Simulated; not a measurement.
# SiH− (singlet): inputs that go wrong at distance Si1–H2 = 1.942 Å

3 inputs are run for SiH− (singlet) as typed; the log has to tell whether the result can be used and what must change.

Computed with an electronic-structure code, Gaussian basis. Level: the settings change from run to run.

27 further runs of the same task are left out: 8 for a known fault of the program, 13 that didn't finish, 6 set aside as unsound or not needed. Runs told in other sessions of the task aren't counted.

## (1) What is computed

The geometry derives from a PBE0/def2-TZVPD stationary point (not a proven minimum). One bond is set to the value named and the two fragments are kept rigid.

2 atoms, charge -1, spin multiplicity 1.

Atoms are counted from 1 here; the program's logs count them from 0.

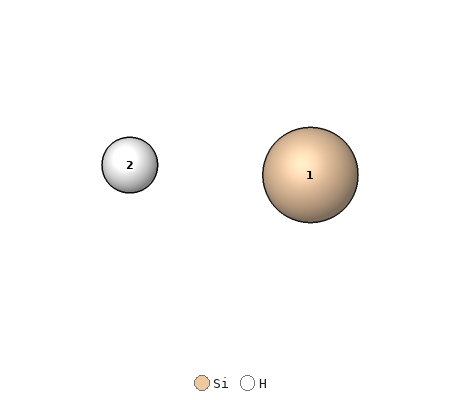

The geometry (silicon light orange, hydrogen white); atoms are numbered from 1 in the order of the file.

## (2) Input 1

in.yaml

```yaml
crystal:
  periodic: [false, false, false]
  atoms:
    - {symbol: Si, position_ang: [0.000000, 0.000000, 0.000000]}
    - {symbol: H, position_ang: [0.000000, 0.000000, 1.942000]}
basis:
  gaussian: {orbitals: "6-31G*"}
total_charge: -1
magnetization: {spin_polarized: false}
hamiltonian: {pseudopotentials: {relativity: none}}
correlation: {method: dmrg, electrons: valence}
```

The run is started by

```sh
> dft run in.yaml --threads 1 --pin off --events-out ev --progress --plain --max-ram 2393MiB
```

Standard output:

```text
Error: YAML parse error: error: line 11 column 23: unknown variant `dmrg`, expected one of mp2, rpa, ccsd, ccsd_t, bccd, bccd_t, ccsdt, ccsdt_q, ccsdt_q_b, ccsdtq, fci, sc_nevpt2, fic_nevpt4_sd, fic_mrcisd_q, fic_mrcisd_q_relaxed
  --> <input>:11:23
   |
 9 | magnetization: {spin_polarized: false}
10 | hamiltonian: {pseudopotentials: {relativity: none}}
11 | correlation: {method: dmrg, electrons: valence}
   |                       ^ unknown variant `dmrg`, expected one of mp2, rpa, ccsd, ccsd_t, bccd, bccd_t, ccsdt, ccsdt_q, ccsdt_q_b, ccsdtq, fci, sc_nevpt2, fic_nevpt4_sd, fic_mrcisd_q, fic_mrcisd_q_relaxed
```

Run time: 0.03 s. Hardware: 1 thread of Arm Neoverse V1, shared host.

**Diagnosis.** The run was refused. The method's name isn't one that the program knows. Fix: name one from the list in the message.

## (3) Input 2

in.yaml

```yaml
crystal:
  periodic: [false, false, false]
  atoms:
    - {symbol: Si, position_ang: [0.000000, 0.000000, 0.000000]}
    - {symbol: H, position_ang: [0.000000, 0.000000, 1.942000]}
basis:
  gaussian: {orbitals: aug-cc-pVDZ}
total_charge: -1
correlation: {active_space: {window: {electrons: 2, orbitals: 2}, places: [1, 2]}}
```

The command is unchanged.

Standard output:

```text
Error: invalid value for `correlation.active_space`: name one of window, places and ras
```

Wall time 0.03 s (1 thread of Arm Neoverse V1, shared host).

**Diagnosis.** The run was refused. The active space is defined twice. Fix: keep one definition.

## (4) Input 3

in.yaml

```yaml
crystal:
  periodic: [false, false, false]
  atoms:
    - {symbol: Si, position_ang: [0.000000, 0.000000, 0.000000]}
    - {symbol: H, position_ang: [0.000000, 0.000000, 1.942000]}
basis:
  gaussian: {orbitals: def2-SVP}
total_charge: -1
magnetization: {spin_polarized: false}
correlation: {method: dmrg, electrons: outside_noble_gas}
accuracy: high
```

Launched as before.

Standard output:

```text
Error: YAML parse error: error: line 10 column 23: unknown variant `dmrg`, expected one of mp2, rpa, ccsd, ccsd_t, bccd, bccd_t, ccsdt, ccsdt_q, ccsdt_q_b, ccsdtq, fci, sc_nevpt2, fic_nevpt4_sd, fic_mrcisd_q, fic_mrcisd_q_relaxed
  --> <input>:10:23
   |
 8 | total_charge: -1
 9 | magnetization: {spin_polarized: false}
10 | correlation: {method: dmrg, electrons: outside_noble_gas}
   |                       ^ unknown variant `dmrg`, expected one of mp2, rpa, ccsd, ccsd_t, bccd, bccd_t, ccsdt, ccsdt_q, ccsdt_q_b, ccsdtq, fci, sc_nevpt2, fic_nevpt4_sd, fic_mrcisd_q, fic_mrcisd_q_relaxed
11 | accuracy: high
   |
```

It took 0.03 s on 1 thread of Arm Neoverse V1, shared host.

Diagnosis: The run was refused. The method's name isn't one that the program knows. Cure: name one from the list in the message.

## (5) Summary

```csv
input,level,ended,cause,time
1,'dmrg'/6-31G*,refused,the method's name isn't one that the program knows,0.03 s
2,"CASSCF(2,2)/aug-cc-pVDZ",refused,the active space is defined twice,0.03 s
3,'dmrg'/def2-SVP,refused,the method's name isn't one that the program knows,0.03 s
```

3 refused.
